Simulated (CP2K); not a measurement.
# AM1 run of CH5BN2 (SMILES B1NCN1)

What is the energy change on altering one bond length of CH5BN2 at AM1? 

The calculation is run with CP2K 2026.2.

1 further run of the same task is left out (it didn't finish). Runs told in other sessions of the task aren't counted.

## (1) The molecule

The species is CH5BN2 (9 atoms), meant as a singlet with charge 0. As SMILES, `B1NCN1`. The coordinates come from a PBE0-D4/def2-TZVP relaxation.

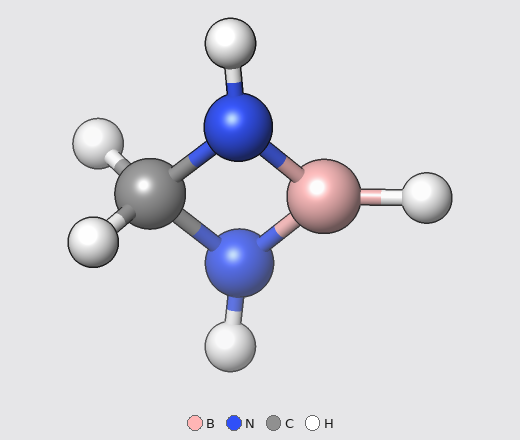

The structure, seen from a chosen angle (boron pink, nitrogen blue, carbon grey, hydrogen white).

## (2) The energy at AM1

The input, qs.inp:

```
&GLOBAL
 PROJECT_NAME qs
 RUN_TYPE ENERGY
 PRINT_LEVEL MEDIUM
&END GLOBAL

&FORCE_EVAL
 METHOD QS
 &DFT
  # Quickstep
  &QS
   METHOD AM1
   EPS_DEFAULT 1.0E-10
   &SE
    &COULOMB
     CUTOFF [angstrom] 50
     RC_RANGE [angstrom] 0
    &END COULOMB
    &EXCHANGE
     CUTOFF [angstrom] 50
     RC_RANGE [angstrom] 0
    &END EXCHANGE
   &END SE
  &END QS
  &POISSON
   PERIODIC NONE
   POISSON_SOLVER ANALYTIC
  &END POISSON
  # SCF settings
  &SCF
   SCF_GUESS ATOMIC
   EPS_SCF 1.0E-06
   MAX_SCF 150
   &DIAGONALIZATION
    ALGORITHM STANDARD
   &END DIAGONALIZATION
   &MIXING
    METHOD DIRECT_P_MIXING
    ALPHA 0.4
   &END MIXING
  &END SCF
  &PRINT
   &MOMENTS
    PERIODIC F
    REFERENCE COM
    MAX_MOMENT 1
   &END MOMENTS
   &MO ON
    ENERGIES T
    OCCUPATION_NUMBERS T
    NDIGITS 6
    &EACH
     QS_SCF 0
    &END EACH
    ADD_LAST NUMERIC
   &END MO
   &HIRSHFELD OFF
   &END HIRSHFELD
  &END PRINT
 &END DFT
 &SUBSYS
  &CELL
   ABC 11.4 11.6 10.1
   PERIODIC NONE
  &END CELL
  &COORD
   B     -0.538100     0.903800    -0.424200
   N      0.763900     0.350100    -0.630900
   C      0.430100    -0.702400     0.322000
   N     -0.891500    -0.116200     0.513500
   H     -1.109600     1.851900    -0.864600
   H      1.686500     0.722000    -0.761500
   H      0.420000    -1.707100    -0.117100
   H      1.046900    -0.704100     1.228600
   H     -1.719800    -0.644400     0.717000
  &END COORD
  &TOPOLOGY
   &CENTER_COORDINATES
   &END CENTER_COORDINATES
  &END TOPOLOGY
 &END SUBSYS
&END FORCE_EVAL
```

Launch:

```console
$ OMP_NUM_THREADS=1 cp2k.psmp -i qs.inp -o qs.out
```

The program printed:

```text
CP2K| version string:                                       CP2K version 2026.2
[...]
 GLOBAL| Method name                                                        CP2K
[...]
 GLOBAL| Run type                                                         ENERGY
[...]
                             - Atoms:                                          9
[...]
                             - Spherical basis functions:                     21
[...]
 Number of electrons:                                                         22
[...]
     1 P_Mix/Diag. 0.40E+00    0.0     0.73308765       -18.1766920411 -1.82E+01
[...]
    16 DIIS/Diag.  0.15E-06    0.0     0.00000018       -25.0006599610 -3.75E-12
  *** SCF run converged in    16 steps ***
  Core-core repulsion energy [eV]:                           1407.42303504037113
  Core Hamiltonian energy [eV]:                             -1082.12151694484578
  Two-electron integral energy [eV]:                        -2011.20814592344414
  Electronic energy [eV]:                                   -2087.72558990656762
  Total energy [eV]:                                         -680.30255486619683
  Atomic reference energy [eV]:                               680.72274834738607
  Heat of formation [kcal/mol]:                                 9.68989263934604
[...]
 SE_DIPOLE| Moment [Debye]         -0.37894508       0.62849269      -0.29268465
 SE_DIPOLE| Derivative [a.u.]       0.00000000       0.00000000       0.00000000
 ENERGY| Total FORCE_EVAL ( QS ) energy [hartree]            -25.000659961006910
[...]
```

It took 0.26 s on 1 thread of Arm Neoverse V1, shared host.

## (3) The distorted shape at the same level

The input, job.inp:

```
&GLOBAL
   PROJECT_NAME job
   RUN_TYPE ENERGY
   PRINT_LEVEL MEDIUM
&END GLOBAL
&FORCE_EVAL
   METHOD Quickstep
   &DFT
      &QS
         METHOD AM1
         EPS_DEFAULT 1.0E-10
         &SE
            &COULOMB
               CUTOFF [angstrom] 50
               RC_RANGE [angstrom] 0
            &END COULOMB
            &EXCHANGE
               CUTOFF [angstrom] 50
               RC_RANGE [angstrom] 0
            &END EXCHANGE
         &END SE
      &END QS
      &POISSON
         PERIODIC NONE
         POISSON_SOLVER ANALYTIC
      &END POISSON
      &SCF
         SCF_GUESS ATOMIC
         EPS_SCF 1.0E-06
         MAX_SCF 150
         &DIAGONALIZATION
            ALGORITHM STANDARD
         &END DIAGONALIZATION
         &MIXING
            METHOD DIRECT_P_MIXING
            ALPHA 0.4
         &END MIXING
      &END SCF
      &PRINT
         &MOMENTS
            PERIODIC F
            REFERENCE COM
            MAX_MOMENT 1
         &END MOMENTS
         &MO ON
            ENERGIES T
            OCCUPATION_NUMBERS T
            NDIGITS 6
            &EACH
               QS_SCF 0
            &END EACH
            ADD_LAST NUMERIC
         &END MO
         &HIRSHFELD OFF
         &END HIRSHFELD
      &END PRINT
   &END DFT
   &SUBSYS
      &CELL
         ABC 11.4 12.4 10.1
         PERIODIC NONE
      &END CELL
      &COORD
         B     -0.530020     1.707544    -0.072927
         N      0.771980     1.153844    -0.279627
         C      0.438180     0.101344     0.673273
         N     -0.883420     0.687544     0.864773
         H     -1.101520     2.655644    -0.513327
         H      1.694580     1.525744    -0.410227
         H      0.420000    -1.707100    -0.117100
         H      1.054980     0.099644     1.579873
         H     -1.711720     0.159344     1.068273
      &END COORD
      &TOPOLOGY
         &CENTER_COORDINATES
         &END CENTER_COORDINATES
      &END TOPOLOGY
   &END SUBSYS
&END FORCE_EVAL
```

Launch:

```console
$ OMP_NUM_THREADS=1 cp2k.psmp job.inp > job.out
```

The program printed:

```text
CP2K| version string:                                       CP2K version 2026.2
[...]
 GLOBAL| Method name                                                        CP2K
[...]
 GLOBAL| Run type                                                         ENERGY
[...]
                             - Atoms:                                          9
[...]
                             - Spherical basis functions:                     21
[...]
 Number of electrons:                                                         22
[...]
     1 P_Mix/Diag. 0.40E+00    0.0     0.73327368       -18.3306863091 -1.83E+01
[...]
    16 DIIS/Diag.  0.13E-06    0.0     0.00000047       -24.8622285193 -5.14E-12
  *** SCF run converged in    16 steps ***
  Core-core repulsion energy [eV]:                           1372.70063397948070
  Core Hamiltonian energy [eV]:                             -1075.69106333605168
  Two-electron integral energy [eV]:                        -1947.09042882229414
  Electronic energy [eV]:                                   -2049.23627774719853
  Total energy [eV]:                                         -676.53564376771794
  Atomic reference energy [eV]:                               680.72274834738607
  Heat of formation [kcal/mol]:                                96.55693308678708
[...]
 SE_DIPOLE| Moment [Debye]         -0.27177035      -0.12008834      -0.49759368
 SE_DIPOLE| Derivative [a.u.]       0.00000000       0.00000000       0.00000000
 ENERGY| Total FORCE_EVAL ( QS ) energy [hartree]            -24.862228519286198
[...]
```

Wall time 0.26 s (1 thread of Arm Neoverse V1, shared host).

## (4) Results

At AM1:

| quantity | value |
| --- | --- |
| first shape: total energy | -25.00066 Eh |
| first shape: dipole moment | 0.79 D |
| first shape: HOMO energy | -9.85 eV |
| first shape: heat of formation | 9.7 kcal/mol |
| distorted shape: total energy | -24.86223 Eh |
| distorted shape: dipole moment | 0.58 D |
| distorted shape: HOMO energy | -8.67 eV |
| distorted shape: heat of formation | 96.6 kcal/mol |
| energy change with the C3–H7 bond stretched from 1.097 to 1.974 Å | 3.767 eV |

**Reading.** With the C3–H7 bond stretched from 1.097 to 1.974 Å the energy rises by 3.77 eV (363 kJ/mol). The first shape isn't relaxed at this level, so the change isn't measured from a minimum. A restricted reference can't describe the breaking bond well at this length.
